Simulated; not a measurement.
# Pb(111) + 4 layers Y(0001) / 5.0 Å vacuum / Pb(111): current against voltage

What do a few layers of another metal do to the tunnel current? Case: Pb(111) + 4 layers Y(0001) / 5.0 Å vacuum / Pb(111).

Method: plane-wave DFT, PBE, PAW files; density and current solved under bias between two reservoirs (Landauer), atoms on ideal sites; PAW set soft_1.

**1. The starting structure**

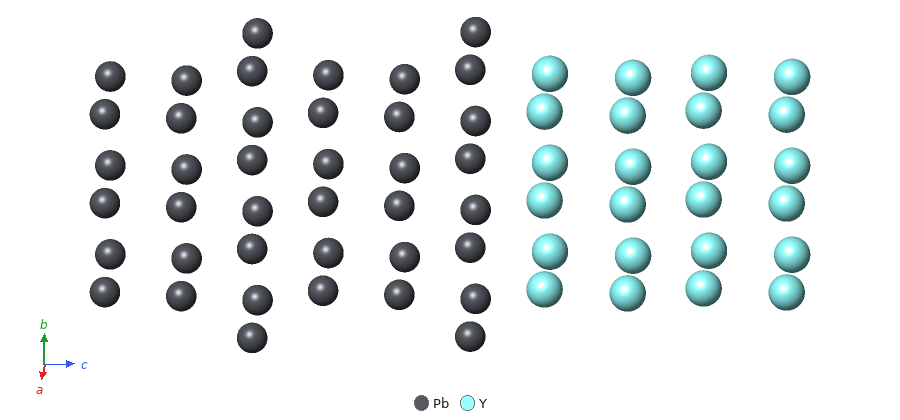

Start, viewed in part; lead dark grey, yttrium light teal. Drawn is a stretch of 27 Å of the 69 Å that the atoms span along c, seen along the normal of the bc plane, with neighbouring cells across it.

The cell holds 24 atoms: 20 Pb and 4 Y. Cell: a = 3.501 Å, b = 3.501 Å, c = 82.822 Å, α = 90.0°, β = 90.0°, γ = 120.0°. It derives from Pb and Y. Regions: left lead, 14 atoms (10 Pb and 4 Y); right lead, 10 atoms (10 Pb). Vacuum lies along c.

Structure file:

```xyz
24
Lattice="3.5007 0.0000 0.0000 -1.7504 3.0317 0.0000 0.0000 0.0000 82.8223" Properties=species:S:1:pos:R:3
Pb    0.0000    0.0000    7.0000
Pb    0.0000    2.0212    9.8583
Pb    1.7504    1.0106   12.7167
Pb    0.0000    0.0000   15.5750
Pb    0.0000    2.0212   18.4334
Pb    1.7504    1.0106   21.2917
Pb    0.0000    0.0000   24.1501
Pb    0.0000    2.0212   27.0084
Pb    1.7504    1.0106   29.8668
Pb    0.0000    0.0000   32.7251
Y     0.0000    2.0212   35.7176
Y     1.7504    1.0106   38.8441
Y     0.0000    2.0212   41.9706
Y     1.7504    1.0106   45.0972
Pb    0.0000    0.0000   50.0972
Pb    0.0000    2.0212   52.9555
Pb    1.7504    1.0106   55.8138
Pb    0.0000    0.0000   58.6722
Pb    0.0000    2.0212   61.5305
Pb    1.7504    1.0106   64.3889
Pb    0.0000    0.0000   67.2472
Pb    0.0000    2.0212   70.1056
Pb    1.7504    1.0106   72.9639
Pb    0.0000    0.0000   75.8223
```

**2. The bias sweep**

The density is solved on a 6×6 mesh with one point along the slab's normal, since vacuum closes the cell; the transmission takes a finer 14×14 mesh, because tunnelling weighs small parts of the zone. The current is taken at 300 K, and the energy step of 0.036 eV resolves that Fermi function; the density is filled with the wider smearing of 0.1 eV, which the coarser mesh needs. The outer part of each lead acts as a reservoir. Both signs of the bias are run because the two electrodes differ.

input.yaml reads:

```yaml
crystal:
  lattice:
    - [3.5007442523, 0.0, 0.0]
    - [-1.7503721261, 3.0317334546, 0.0]
    - [0.0, 0.0, 82.8222675376]
  atoms:
    - { symbol: Pb, position: [0.0, 0.0, 0.0845183332] }
    - { symbol: Pb, position: [0.3333333333, 0.6666666667, 0.1190301353] }
    - { symbol: Pb, position: [0.6666666667, 0.3333333333, 0.1535419375] }
    - { symbol: Pb, position: [0.0, 0.0, 0.1880537397] }
    - { symbol: Pb, position: [0.3333333333, 0.6666666667, 0.2225655418] }
    - { symbol: Pb, position: [0.6666666667, 0.3333333333, 0.257077344] }
    - { symbol: Pb, position: [0.0, 0.0, 0.2915891462] }
    - { symbol: Pb, position: [0.3333333333, 0.6666666667, 0.3261009484] }
    - { symbol: Pb, position: [0.6666666667, 0.3333333333, 0.3606127505] }
    - { symbol: Pb, position: [0.0, 0.0, 0.3951245527] }
    - { symbol: "Y", position: [0.3333333333, 0.6666666667, 0.4312554189] }
    - { symbol: "Y", position: [0.6666666667, 0.3333333333, 0.469005349] }
    - { symbol: "Y", position: [0.3333333333, 0.6666666667, 0.5067552792] }
    - { symbol: "Y", position: [0.6666666667, 0.3333333333, 0.5445052093] }
    - { symbol: Pb, position: [0.0, 0.0, 0.6048754473] }
    - { symbol: Pb, position: [0.3333333333, 0.6666666667, 0.6393872495] }
    - { symbol: Pb, position: [0.6666666667, 0.3333333333, 0.6738990516] }
    - { symbol: Pb, position: [0.0, 0.0, 0.7084108538] }
    - { symbol: Pb, position: [0.3333333333, 0.6666666667, 0.742922656] }
    - { symbol: Pb, position: [0.6666666667, 0.3333333333, 0.7774344582] }
    - { symbol: Pb, position: [0.0, 0.0, 0.8119462603] }
    - { symbol: Pb, position: [0.3333333333, 0.6666666667, 0.8464580625] }
    - { symbol: Pb, position: [0.6666666667, 0.3333333333, 0.8809698647] }
    - { symbol: Pb, position: [0.0, 0.0, 0.9154816668] }
kpoints:
  mp_grid: { grid: [6, 6, 1] }
hamiltonian:
  xc: pbe
  pseudopotentials: { kind: paw, paw: { folder: soft_1 } }
scf:
  occupations: { method: fermi_dirac, width: 0.1 }
  max_iter: 80
output:
  current_voltage:
    leads: [[4, 5], [18, 19]]
    bias: [0.5, -0.5, 1.0, -1.0]
    kmesh: [14, 14]
    de: 0.036
    electrode_ends: [13, 14]
  write_potential: true
  write_density: true
  volumetric_format: npy
  elf: true
```

Started as:

```console
> dft run input.yaml --threads 4 --pin off --max-ram 15360MiB --backend cpu --events-out ev --progress --plain --runs-dir out
```

Numbers of over 12 decimals in the logs are rounded to 6 here.

The program printed:

```text
Engine: dft, aarch64-unknown-linux-gnu
Pseudopotentials: kind: paw
Pseudopotential: Pb, paw, valence charge 14, recommended cutoff 420 eV (normal), soft_1/Pb.paw
Pseudopotential: Y, paw, valence charge 11, recommended cutoff 420 eV (normal), soft_1/Y.paw
Functional definition: PBE
  parameter kappa = 0.804
  parameter beta = 0.066725
  exchange = pbe_x(kappa = kappa, mu = beta*pi^2/3)
  correlation = pbe_c(beta = beta)
Crystal: 24 atoms, lattice volume = 879.020 Å³
Basis set: ecut = 420 eV, 17131 PW (Γ)
Bands: 195, of which v1, the nominal top of the filled ones, is band 162 counted from 1 (161 counted from 0)
Symmetry: 6 space group operations
Space group: P3m1 (ITA 156), of the structure as read, at distance tolerance 9.6e-5 Å
k-points: 7 of 36 (time reversal used)
Non-local potential: Pb, projectors of the file, l = 0: 2, l = 1: 2, l = 2: 2, l = 3: 1
Non-local potential: Y, projectors of the file, l = 0: 3, l = 1: 2, l = 2: 2, l = 3: 1
PAW form: soft (Blöchl's): semilocal exchange-correlation on the pseudo side does not see the compensation charge
PAW one-centre angular grid: Pb, 590 points (default); XC on 64 Gauss nodes
PAW one-centre angular grid: Y, 590 points (default); XC on 64 Gauss nodes
Initial wavefunctions: pseudopotential atomic-orbital guess
Functional: x = pbe(κ = 0.804, μ = 0.219515), c = pbe(β = 0.066725)
SCF iter   1: F=—  HF=-253575.110578 eV  |F-HF|=—  |Δ(HF+E_count)|=         —  Δρ=2.30e-2  dr2=2.05e3  ethr=3.10e-3  ⟨swp⟩=6.1  Hψ=5128  notcnv=0  defer=5
preconditioner: auto → LDOS  [metal: Δε(μ)=0.005 eV  Ē_g=15.291 eV  σ=0.100 eV  W_gap=0.01  n_scr=222 (ndim 8)  ℏωp=22.3 eV  f_vac=0.135  D(μ)=17.80/eV (n_scr^D=50)  β→1.0]
SCF iter   2: F=—  HF=-253569.888692 eV  |F-HF|=—  |Δ(HF+E_count)|=    5.22e0  Δρ=6.73e-3  dr2=2.72e0  ethr=3.10e-3  ⟨swp⟩=3.1  Hψ=1906  notcnv=0  defer=39
SCF iter   3: F=—  HF=-253569.864934 eV  |F-HF|=—  |Δ(HF+E_count)|=   2.38e-2  Δρ=3.08e-3  dr2=2.46e-1  ethr=8.38e-4  ⟨swp⟩=2.4  Hψ=2846  notcnv=0  defer=37
SCF iter   4: F=—  HF=-253569.830876 eV  |F-HF|=—  |Δ(HF+E_count)|=   3.41e-2  Δρ=7.23e-4  dr2=2.00e-1  ethr=7.59e-5  ⟨swp⟩=2.0  Hψ=2481  notcnv=0  defer=37
SCF iter   5: F=—  HF=-253569.831353 eV  |F-HF|=—  |Δ(HF+E_count)|=   4.77e-4  Δρ=2.93e-4  dr2=2.04e-3  ethr=6.18e-5  ⟨swp⟩=1.0  Hψ=1328  notcnv=0  defer=37
SCF iter   6: F=—  HF=-253569.831290 eV  |F-HF|=—  |Δ(HF+E_count)|=   6.35e-5  Δρ=8.60e-5  dr2=4.27e-4  ethr=6.29e-7  ⟨swp⟩=2.0  Hψ=2451  notcnv=0  defer=37
SCF iter   7: F=—  HF=-253569.831277 eV  |F-HF|=—  |Δ(HF+E_count)|=   1.24e-5  Δρ=2.49e-5  dr2=2.95e-5  ethr=1.32e-7  ⟨swp⟩=1.1  Hψ=1329  notcnv=0  defer=37
SCF iter   8: F=—  HF=-253569.831928 eV  |F-HF|=—  |Δ(HF+E_count)|=   6.50e-4  Δρ=8.49e-6  dr2=3.85e-6  ethr=9.10e-9  ⟨swp⟩=2.0  Hψ=1563  notcnv=0  defer=37
SCF iter   9: F=—  HF=-253569.831928 eV  |F-HF|=—  |Δ(HF+E_count)|=   2.82e-7  Δρ=2.28e-6  dr2=2.75e-7  ethr=1.19e-9  ⟨swp⟩=2.0  Hψ=2453  notcnv=0  defer=37
SCF iter  10: F=-253569.831928 eV  HF=-253569.831928 eV  |F-HF|=1.48e-8  |Δ(HF+E_count)|=   1.39e-8  Δρ=7.86e-7  dr2=1.91e-8  ethr=3.09e-11  ⟨swp⟩=9.1  Hψ=4559  notcnv=0
SCF 1 converged in 10 iterations: F = -253569.831928 eV  dr2 = 1.91e-8
[...]
bias +0 V, iteration  1: dr2 2.79e-2 eV, mean Fermi level 8.5986 eV
bias +0 V, iteration  2: dr2 4.47e-4 eV, mean Fermi level 8.5993 eV
bias +0 V, iteration  3: dr2 1.19e-4 eV, mean Fermi level 8.5995 eV
bias +0 V, iteration  4: dr2 4.66e-6 eV, mean Fermi level 8.5995 eV
bias +0 V, iteration  5: dr2 3.69e-7 eV, mean Fermi level 8.5995 eV
bias +0 V, iteration  6: dr2 5.86e-8 eV, mean Fermi level 8.5995 eV
bias +0.5 V, iteration  1: dr2 2.06e2 eV, mean Fermi level 8.5305 eV
bias +0.5 V, iteration  2: dr2 1.69e1 eV, mean Fermi level 8.5671 eV
bias +0.5 V, iteration  3: dr2 1.93e-2 eV, mean Fermi level 8.5736 eV
bias +0.5 V, iteration  4: dr2 8.05e-4 eV, mean Fermi level 8.5742 eV
bias +0.5 V, iteration  5: dr2 1.17e-3 eV, mean Fermi level 8.5738 eV
bias +0.5 V, iteration  6: dr2 4.28e-5 eV, mean Fermi level 8.5740 eV
bias +0.5 V, iteration  7: dr2 8.66e-7 eV, mean Fermi level 8.5740 eV
bias +0.5 V, iteration  8: dr2 3.65e-7 eV, mean Fermi level 8.5740 eV
[...]
bias -1 V, iteration  7: dr2 1.56e-4 eV, mean Fermi level 8.6465 eV
bias -1 V, iteration  8: dr2 3.34e-5 eV, mean Fermi level 8.6465 eV
bias -1 V, iteration  9: dr2 1.43e-6 eV, mean Fermi level 8.6464 eV
bias -1 V, iteration 10: dr2 2.02e-7 eV, mean Fermi level 8.6464 eV
bias -1 V, iteration 11: dr2 1.49e-8 eV, mean Fermi level 8.6464 eV
transmission: 126 of 1224 steps passed
transmission: 248 of 1224 steps passed
[...]
transmission: 1224 of 1224 steps passed
WARN: The output density's exchange-correlation potential varies sharply where the density is thin. Do not read a vacuum level from v_tot or v_xc, or from such a field of the output density. On a cell that repeats whose density bears no net charge and no dipole along the vacuum's axis use v_es (v_loc + v_h of the components); under efield.dipole_correction with no amplitude use v_es + v_field, which holds any externa [...]
SCF converged after 10 iterations
Free energy (F): -253569.831928 eV
Harris-Foulkes:  -253569.831928 eV  (|F-HF|=1.48e-8)
Internal energy: -253569.154112 eV  (E = F + TS)
E sigma→0 (E₀):  -253569.493020 eV
Entropy (-TS):   -0.677816 eV (-28.242 meV/atom)
Fermi energy:    8.595831 eV
--- Per-component energies (eV) ---
  E_band       = -1943.002924
  E_kinetic    = 7124.974266
  E_local      = -180303.256118  (includes V_loc(G=0)·N_el)
  E_nonlocal   = 6210.909245
  E_hartree    = 87073.777375
  E_xc         = -4829.182901
  E_vxc        = -3579.701937  (∫ρ·V_xc dr)
  E_paw        = -219124.593096  (= ΣΔE_a)
  E_vpaw       = -5543.483466  (= ΣTr[D̂ρ^β])
  E_aug_tail   = -0.000041  (compensation charges beyond the density's cutoff)
  E_ewald      = 50278.217157
  E_smearing   = -0.677816  (= −TS)
  E_closure    = -0.000000  (closes the sum)
  Σ components = -253569.831928   (vs F -253569.831928, Δ=0.00e0)
--- Band table (eV; the first three rows and the last of 7) ---
  k-point 0: bands = [... 158 lower, 10.4696, 10.4696, 10.5301, 10.5501, 10.5501, 10.7468, 10.7468, 10.8100, ... 29 higher]
  k-point 1: bands = [... 158 lower, 9.9642, 10.2334, 10.3508, 10.5174, 10.5967, 10.6005, 10.7565, 10.7735, ... 29 higher]
  k-point 2: bands = [... 158 lower, 7.9984, 8.0909, 8.1589, 8.3778, 8.5072, 8.5992, 8.6585, 8.6781, ... 29 higher]
  k-point 6: bands = [... 158 lower, 7.1393, 7.2046, 7.3698, 7.3789, 7.4692, 7.4701, 7.6236, 7.7155, ... 29 higher]
--- Current–voltage curve ---
  leads      : [4, 5] from 7.00 to 32.73 and [18, 19] from 50.10 to 75.82 Å, reservoirs outside 23.37 and 59.45
  electrodes : end at 45.10 and 50.10 Å
  density    : 255 bands, filled at a thermal energy of 1.000e-1 eV; current at 300 K
  bias (V)   current (A)   every other point   every other energy   edges, levels   drop (V)   electrons moved   misfit (meV)   iterations
        +0      0.0000e0            0.0000e0             0.0000e0        0.0000e0     +0.000            0.00e0           30.1   6
      +0.5     1.1956e-5           1.2417e-5            1.1907e-5      2.4045e-10     +0.413           6.67e-3           36.0   9
      -0.5    -9.9272e-6          -9.5953e-6           -9.9412e-6      6.9234e-11     -0.421          -3.70e-3           27.6   8
        +1     2.0048e-5           2.0692e-5            2.0030e-5       1.6240e-9     +0.831           1.50e-2           43.5   9
        -1    -1.6043e-5          -1.5562e-5           -1.5988e-5      3.5972e-11     -0.888          -3.63e-3           30.4   11
  At 0 V the conductance is 2.4487e-5 S, 2.3072e14 S/m².
```

It took 19 min on 4 threads of Arm Neoverse V1, shared host; peak memory 4.8 GiB; 73 min of CPU time.

The column dr2 measures how far the density is from self-consistency, as an energy; F and HF (Harris–Foulkes) agree once it is small.

This step gave:

```yaml
free_energy: -253569.8319 eV
energy_at_zero_smearing: -253569.4930 eV
fermi_energy: 8.596 eV
conductance_at_0_v: 2.31e14 S/m²
conductance_at_0_v_per_cell: 0.3160 G₀
current_at_0p5_v: 1.20e-5 A
voltage_drop_at_0p5_v: 0.4129 V
current_at_minus_0p5_v: -9.93e-6 A
voltage_drop_at_minus_0p5_v: -0.4212 V
current_at_1_v: 2.00e-5 A
voltage_drop_at_1_v: 0.8308 V
current_at_minus_1_v: -1.60e-5 A
voltage_drop_at_minus_1_v: -0.8878 V
cell_area: 10.61 Å²
i_v_at_the_lowest_positive_bias_per_cell: 0.3086 G₀
```

Cell area 10.613 Å². Current through one cell, I against bias:

```
bias (V)  current through one cell, I (μA)
  -1.000                             -16.0
  -0.500                             -9.93
   0.000                                 0
   0.500                              12.0
   1.000                              20.0
```

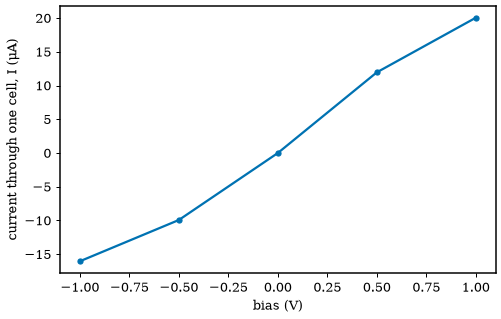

Current through one cell, I against bias.

Curves for up to five of the biases; the window between the two Fermi levels is ±V/2. Transmission per spin, zone mean against energy, zero at the mean Fermi level; read off at these points:

```
energy (eV)    0 V  0.5 V  -0.5 V     1 V   -1 V
      -0.60      -      -       -   0.108  0.134
      -0.40      -  0.164   0.197  0.0999  0.249
      -0.25  0.229  0.178   0.315   0.177  0.199
      -0.20  0.283  0.216   0.270   0.159  0.213
      -0.14  0.328  0.228   0.292   0.161  0.206
       0.00  0.322  0.384   0.273   0.234  0.175
       0.11  0.323  0.359   0.242   0.369  0.236
       0.20  0.303  0.332   0.232   0.380  0.154
       0.40      -  0.294   0.208   0.380  0.267
       0.43      -  0.277   0.245   0.394  0.214
       0.60      -      -       -   0.291  0.212
```

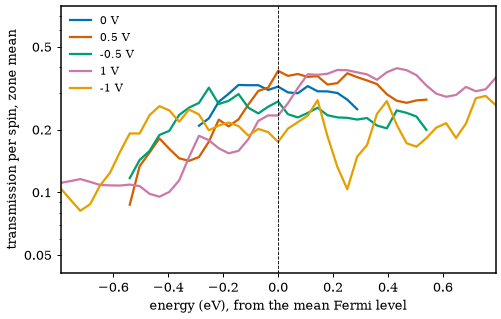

Transmission per spin, zone mean against energy.

Table of open channels of the leads at 0 V, zone mean by energy, zero at the Fermi level:

```
energy (eV)  channels left  channels right
     -0.288           1.17            1.17
     -0.252           1.17            1.17
     -0.216           1.23            1.23
     -0.180           1.23            1.23
     -0.144           1.23            1.23
     -0.108           1.23            1.23
     -0.072           1.23            1.29
     -0.036           1.29            1.29
      0.000           1.29            1.29
      0.036           1.29            1.29
      0.072           1.35            1.35
      0.108           1.29            1.26
      0.144           1.26            1.26
      0.180           1.26            1.29
      0.216           1.29            1.35
      0.252           1.35            1.35
      0.288           1.35            1.35
```

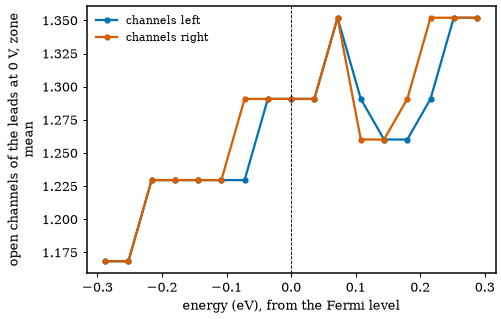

Open channels of the leads at 0 V, zone mean against energy.

The Hartree potential energy less that at 0 V, planar mean (0.5 V) oscillates, so the rows of the table below give means over windows of 10 Å about each position, cut where the curve ends. Its maxima inside the range that stand out by 2 % of the span (Å: eV): 7.8: 0.226, 32.7: 0.203, 37.0: 0.150, 39.0: 0.172, 42.1: 0.154, 45.7: 0.0980, 55.6: -0.194. Its minima: 28.8: 0.179, 35.7: 0.117, 37.9: 0.137, 40.6: 0.0824, 43.6: 0.0798, 50.0: -0.228, 75.8: -0.275.

Table of Hartree potential energy less that at 0 V, planar mean by z; means over each step:

```
z (Å)  0.5 V (eV)  -0.5 V (eV)  1 V (eV)  -1 V (eV)
    0      0.0920      -0.0974     0.184     -0.197
   10       0.222       -0.223     0.442     -0.450
   20       0.204       -0.203     0.405     -0.421
   30       0.188       -0.193     0.374     -0.409
   40       0.124       -0.142     0.262     -0.316
   50      -0.144        0.162    -0.275      0.379
   60      -0.225        0.232    -0.461      0.487
   70      -0.268        0.268    -0.541      0.536
   80      -0.189        0.190    -0.385      0.380
```

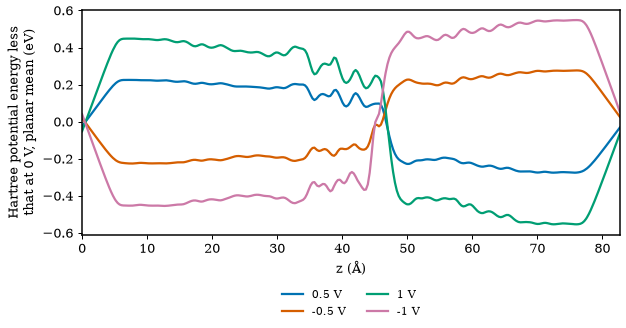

Hartree potential energy less that at 0 V, planar mean against z.

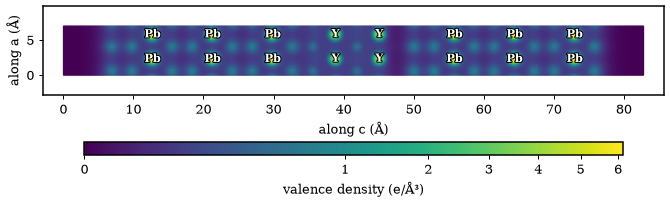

Valence density in the ca plane at fractional y = 0.333, with atoms of Pb and Y within 0.2 Å of it. It is the smooth field of the valence electrons, not physical close to the nuclei. The colour scale is stretched toward low values.

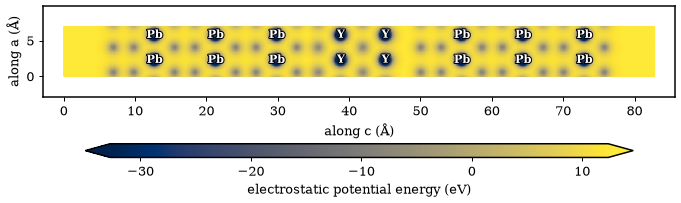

Electrostatic potential energy in the ca plane at fractional y = 0.333, with atoms of Pb and Y within 0.2 Å of it. With pseudopotentials it is smooth inside the atoms' cores, unlike the true potential.

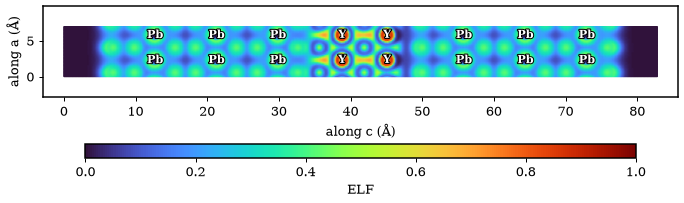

ELF in the ca plane at fractional y = 0.333, with atoms of Pb and Y within 0.2 Å of it. It is the smooth field of the valence electrons, not physical close to the nuclei.

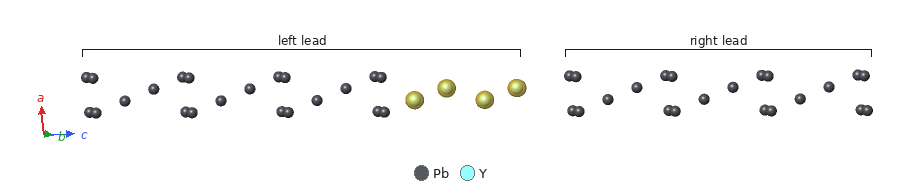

Surface of ELF = 0.79.

The biased cycles converged, and the potential of a lead differs from one period to the next by at most 44 meV, within some hundredths of an eV as wanted.

By hand: at 1 V the transmission averages 0.259 per spin between −V/2 and V/2, so I ≈ G0 T V = 7.748×10⁻⁵ S × 0.259 × 1 V = 2.0e-5 A, against 2.0e-5 A from the program's sum.

**3. Differences of the sweep**

This step: plane-wave DFT, PBE, PAW files; density and current solved under bias between two reservoirs (Landauer), differences of the sweep; PAW set soft_1.

dI/dV by differences against bias:

```
bias (V)  dI/dV by differences (G0 a cell)
  -0.750                             0.158
  -0.250                             0.256
   0.250                             0.309
   0.750                             0.209
```

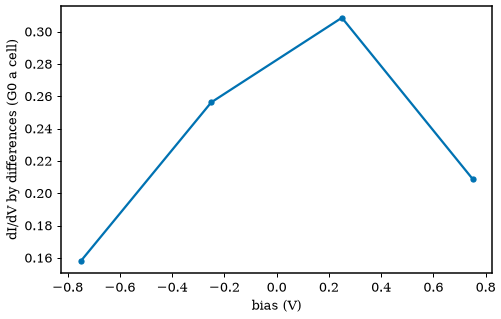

dI/dV by differences, plotted against bias.

Rectification, by row:

```
|V| (V)  I(+V) / |I(-V)|
    0.5            1.204
      1             1.25
```

**4. What came out**

| Quantity | Value |
| --- | --- |
| conductance at 0 V | 2.3e14 S/m² |
| current density at -1 V | -1.51e14 A/m² |
| current density at -0.5 V | -9.35e13 A/m² |
| current density at 0.5 V | 1.13e14 A/m² |
| current density at 1 V | 1.89e14 A/m² |
| voltage drop at 1 V | 0.831 V |

The junction passes 1.9e14 A/m² at 1 V and has a conductance of 2.3e14 S/m² at 0 V. With 0.32 G0 per surface cell the junction lies between tunnelling and contact. 83.1 % of the bias falls between the cuts in the two leads at 1 V, the rest at the reservoirs. From 0.5 to 1 V in size, I/V changes by a factor of 0.84 on the positive branch (sublinear) and 0.81 on the negative one (sublinear). At ±1 V the current is 1.2 times larger when the lower lead has the higher Fermi level, and the half mesh gives the same sense (1.3). On every other k-point the current differs by up to 3.9 % (at 0.5 V), a sign, though no proof, that the mesh serves. Spin-orbit coupling is left out, which matters for Pb. Y(0001) is compressed by 4.1 % in plane to fit Pb(111), at its own atomic volume.

[Logs are printed without paths, hosts, clocks, repeated set-up lines and the standing remarks that a program may print on its own settings, such as how far it seeks lower states.]

[Hosts, paths, dates, database ids (printed as entryN), source tags and the programs' standing remarks are cut or masked in the printed files.]
